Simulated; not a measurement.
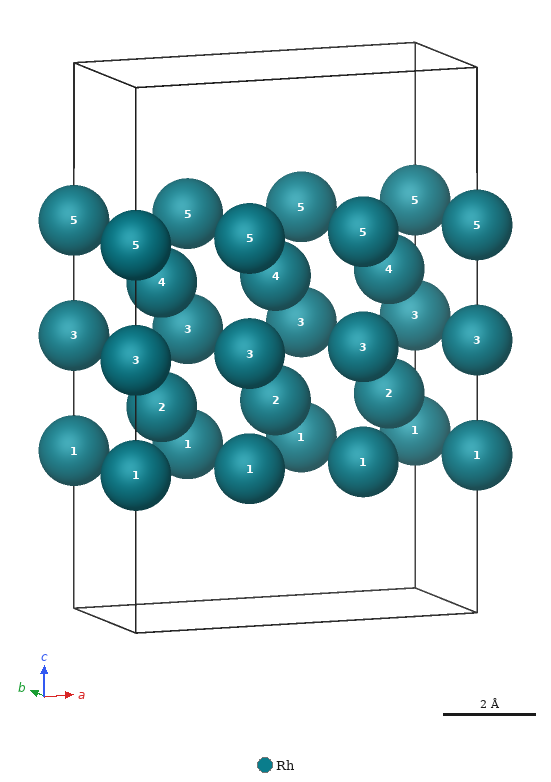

**Figure 1.** The input geometry (spheres-only view of the 3 × 1 repeat of the cell, with the vacuum cut short, seen slightly off an axis; atoms are numbered from 1 in the order of the input).

Single-point calculation of Rh

Rh (slab, 5 atoms in the cell), computed with DFT, PBEsol, all-electron LAPW, Dirac equation with spin-orbit coupling.

The run did not end well. It belongs to a series of runs on one base structure; here: spin-orbit coupling on, LAPW. Figures and captions count atoms from 1; the log counts them from 0 in places.

Input file:
```yaml
crystal:
  lattice:
    - [2.6734833388, 0.0, 0.0]
    - [0.0, 3.7808763964, 0.0]
    - [0.0, 0.0, 21.347]
  atoms:
    - { symbol: Rh, position: [0.0, 0.0, 0.3802675168] }
    - { symbol: Rh, position: [0.5, 0.5, 0.4352750531] }
    - { symbol: Rh, position: [0.0, 0.0, 0.5] }
    - { symbol: Rh, position: [0.5, 0.5, 0.5647249465] }
    - { symbol: Rh, position: [0.0, 0.0, 0.6197324834] }
kpoints:
  mp_grid: { grid: [14, 10, 1] }
scf:
  occupations: { method: fermi_dirac, width: 0.08 }
hamiltonian:
  xc: pbesol
  pseudopotentials: { kind: all_electron, lapw: { basis_error: 0.001 } }
output:
  forces: true
  stress: true
  eigenvalues: true
efield:
  axis: 3
  amplitude: 0
  dipole_correction: true
magnetization:
  noncollinear: true
  spin_orbit: true
```

Run as:
```bash
dft run input.yaml --threads 2 --pin off --max-ram 4096MiB --backend cpu --events-out ev --progress --plain --runs-dir out
```

What the program printed:
```
LAPW: plane waves up to 9.007 Å⁻¹, error target 1.0e-3 eV per atom; Dirac's equation on spinors; Rh in spheres of 1.278 Å, 27 of its electrons in bands (how accurate: hamiltonian.pseudopotentials.lapw.basis_error, Limitations)
Engine: dft, x86_64-unknown-linux-gnu
Pseudopotentials: kind: all_electron
Pseudopotential: Rh, LAPW, valence charge 27, lapw/all_electron/dirac/gaussian/Rh, Dirac's equation, gaussian nucleus
Functional definition: PBEsol
  exchange = pbesol_x
  correlation = pbesol_c
non-collinear run that drives no moment, with spin-orbit: no starting moment large enough to seed its density (crystal.atoms[].spin), no starting occupations that ask for one, no magnetisation constraint and no magnetic field, so the semilocal B_xc is pinned to zero
Crystal: 5 atoms, lattice volume = 215.778 Å³
Basis set: ecut = 309.10856722036846 eV, 2693 PW (Γ), exchange–correlation at level 2
Bands: 162, of which v1, the nominal top of the filled ones, is band 135 counted from 1 (134 counted from 0)
Symmetry: 4 space group operations + 4 with time reversal
k-points: 48 of 140
Non-local potential: Rh, projectors of the file, none
Initial density: superposition of atomic densities (neutral atoms: chi_scale 0, normalization atom)
Initial wavefunctions: plane waves of lowest kinetic energy (no species holds an atomic orbital)
Functional: x = pbesol(κ = 0.804, μ = 0.12345679012345678), c = pbesol(β = 0.046)
iter 1 solved again at ethr=3.33e-3 eV; its pass at ethr=1.00e-1 eV (dr2=4.49e0 eV) is discarded
SCF iter   1: F=—  HF=-650739.252929 eV  |F-HF|=—  |Δ(HF+E_count)|=         —  Δρ=2.93e-2  dr2=4.50e0  dr2_m=0.00e0 (ungated)  ethr=3.33e-3  |M|=0.00e0 ∫|m|=0.00e0 μB  β_m=1.00  p=0.000 e·Å  D=8.74e-14 V/Å  ΔV_dip=-0.00 eV  dr2_dipole=1.41e-17  V_vac-E_F(+/−)=5.77/5.77 eV  ⟨swp⟩=2.0  Hψ=47004  notcnv=0
efield: sawtooth ramp at fractional position 0.9500 (placed from the atoms, in the widest stretch of the axis that holds none; the zero of the levels goes with the place), width 0.1000; the density the first Hamiltonian is built on has a dipole p = 0.000 e·Å; the dipole correction subtracts the counter field D = 1.43e-13 V/Å, which shifts the + side's vacuum level by -0.00 eV against the − side's; the planar-averaged density in the ramp window peaks in size at 8.9e-7 e/Å³
preconditioner: auto → LDOS  [metal: Δε(μ)=0.012 eV  Ē_g=7.701 eV  σ=0.080 eV  W_gap=0.04  n_scr=56 (ndim 8)  ℏωp=17.0 eV  f_vac=0.630  D(μ)=8.61/eV (n_scr^D=66)  β→1.0]
spin=Noncollinear: LDOS preconditioning applied to the charge; magnetization (m_x, m_y, m_z) channels mix plain (no charge-response kernel on spin).
SCF iter   2: F=—  HF=-650738.699821 eV  |F-HF|=—  |Δ(HF+E_count)|=   5.53e-1  Δρ=1.91e-2  dr2=1.55e0  dr2_m=0.00e0 (ungated)  ethr=3.33e-3  |M|=0.00e0 ∫|m|=0.00e0 μB  β_m=0.77  p=-0.000 e·Å  D=-3.42e-8 V/Å  ΔV_dip=0.00 eV  dr2_dipole=1.16e-12  V_vac-E_F(+/−)=4.80/4.80 eV  ⟨swp⟩=3.0  Hψ=27014  notcnv=0
iter 3 solved again at ethr=9.84e-5 eV; its pass at ethr=1.14e-3 eV (dr2=1.33e-1 eV) is discarded
SCF iter   3: F=—  HF=-650736.742255 eV  |F-HF|=—  |Δ(HF+E_count)|=    1.96e0  Δρ=4.50e-3  dr2=1.33e-1  dr2_m=0.00e0 (ungated)  ethr=9.84e-5  |M|=0.00e0 ∫|m|=0.00e0 μB  β_m=0.74  p=0.000 e·Å  D=1.20e-7 V/Å  ΔV_dip=-0.00 eV  dr2_dipole=1.39e-14  V_vac-E_F(+/−)=4.97/4.97 eV  ⟨swp⟩=2.0  Hψ=40763  notcnv=0
SCF iter   4: F=—  HF=-650736.708945 eV  |F-HF|=—  |Δ(HF+E_count)|=         —  Δρ=1.08e-3  dr2=3.86e-3  dr2_m=0.00e0 (ungated)  ethr=9.84e-5  |M|=0.00e0 ∫|m|=0.00e0 μB  β_m=0.73  p=-0.000 e·Å  D=-4.94e-8 V/Å  ΔV_dip=0.00 eV  dr2_dipole=2.14e-14  V_vac-E_F(+/−)=4.75/4.75 eV  ⟨swp⟩=3.0  Hψ=23529  notcnv=0
the basis was enlarged: its passes take 7.3 MiB over the memory plan, 2 of 2 planned eigensolver slots
SCF iter   5: F=—  HF=-650736.708724 eV  |F-HF|=—  |Δ(HF+E_count)|=   2.21e-4  Δρ=3.17e-4  dr2=5.38e-4  dr2_m=0.00e0 (ungated)  ethr=2.86e-6  |M|=0.00e0 ∫|m|=0.00e0 μB  β_m=0.72  p=-0.000 e·Å  D=-1.51e-8 V/Å  ΔV_dip=0.00 eV  dr2_dipole=1.15e-15  V_vac-E_F(+/−)=4.69/4.69 eV  ⟨swp⟩=3.0  Hψ=23586  notcnv=0
SCF iter   6: F=—  HF=-650736.708772 eV  |F-HF|=—  |Δ(HF+E_count)|=   4.75e-5  Δρ=1.05e-4  dr2=5.95e-5  dr2_m=0.00e0 (ungated)  ethr=3.99e-7  |M|=0.00e0 ∫|m|=0.00e0 μB  β_m=0.78  p=-0.000 e·Å  D=-3.81e-8 V/Å  ΔV_dip=0.00 eV  dr2_dipole=1.25e-14  V_vac-E_F(+/−)=4.66/4.66 eV  ⟨swp⟩=3.0  Hψ=23160  notcnv=0
SCF iter   7: F=—  HF=-650736.708797 eV  |F-HF|=—  |Δ(HF+E_count)|=   2.55e-5  Δρ=3.75e-5  dr2=5.74e-6  dr2_m=0.00e0 (ungated)  ethr=4.41e-8  |M|=0.00e0 ∫|m|=0.00e0 μB  β_m=0.74  p=-0.000 e·Å  D=-2.69e-8 V/Å  ΔV_dip=0.00 eV  dr2_dipole=8.59e-14  V_vac-E_F(+/−)=4.65/4.65 eV  ⟨swp⟩=3.0  Hψ=25116  notcnv=0
SCF iter   8: F=—  HF=-650736.708799 eV  |F-HF|=—  |Δ(HF+E_count)|=   1.58e-6  Δρ=1.24e-5  dr2=9.82e-7  dr2_m=0.00e0 (ungated)  ethr=4.25e-9  |M|=0.00e0 ∫|m|=0.00e0 μB  β_m=0.72  p=-0.000 e·Å  D=-1.79e-8 V/Å  ΔV_dip=0.00 eV  dr2_dipole=1.18e-14  V_vac-E_F(+/−)=4.64/4.64 eV  ⟨swp⟩=3.0  Hψ=24951  notcnv=0
iter 9 met the thresholds in force, and the SCF goes on: an eigenvalue changes by 17.01 meV, over its tolerance of 10.00 meV (output.eigenvalues, Limitations)
SCF iter   9: F=-650736.708799 eV  HF=-650736.708799 eV  |F-HF|=1.83e-8  |Δ(HF+E_count)|=   4.09e-7  Δρ=3.09e-6  dr2=3.20e-8  dr2_m=0.00e0 (ungated)  ethr=7.28e-10  |M|=0.00e0 ∫|m|=0.00e0 μB  β_m=0.78  p=-0.000 e·Å  D=-1.18e-8 V/Å  ΔV_dip=0.00 eV  dr2_dipole=6.91e-15  V_vac-E_F(+/−)=4.64/4.64 eV  ⟨swp⟩=3.0  Hψ=24980  notcnv=0
iter 10 met the thresholds in force, and the SCF goes on: an eigenvalue changes by 10.11 meV, over its tolerance of 10.00 meV (output.eigenvalues, Limitations)
SCF iter  10: F=-650736.708799 eV  HF=-650736.708799 eV  |F-HF|=1.51e-9  |Δ(HF+E_count)|=   3.63e-8  Δρ=1.23e-6  dr2=6.43e-9  dr2_m=0.00e0 (ungated)  ethr=3.22e-11 (applied; sched 2.37e-11)  |M|=0.00e0 ∫|m|=0.00e0 μB  β_m=0.72  p=-0.000 e·Å  D=-5.23e-9 V/Å  ΔV_dip=0.00 eV  dr2_dipole=2.88e-15  V_vac-E_F(+/−)=4.64/4.64 eV  ⟨swp⟩=2.9  Hψ=23103  notcnv=0
```

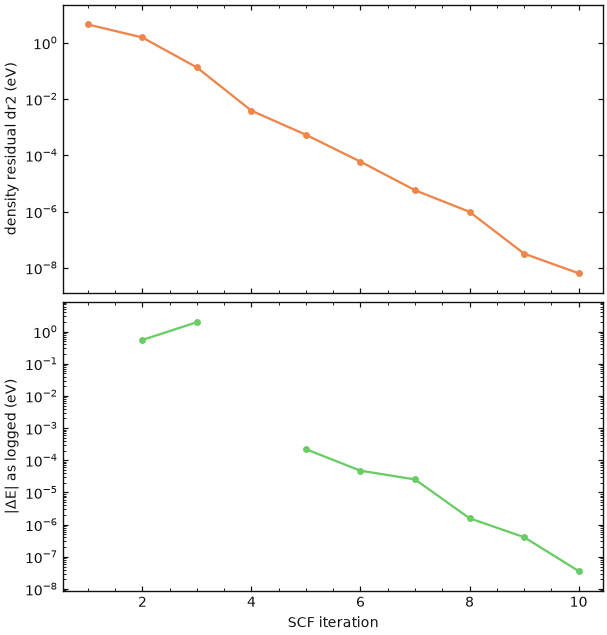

**Figure 2.** Convergence of the self-consistent field: density residual dr2 and size of the energy change against the SCF iteration. The run ended after 10 iterations.

What the run reported:

| quantity | value |
| --- | --- |
| outcome | stopped at the time limit |
| hardware | 2 threads of Intel Xeon (Sapphire Rapids), 64 GiB of memory available, shared host |
| wall time | 15 min (CPU time 30 min) |
| peak memory | 3.5 GiB |

The run was cut off by its time limit, so the output is incomplete.
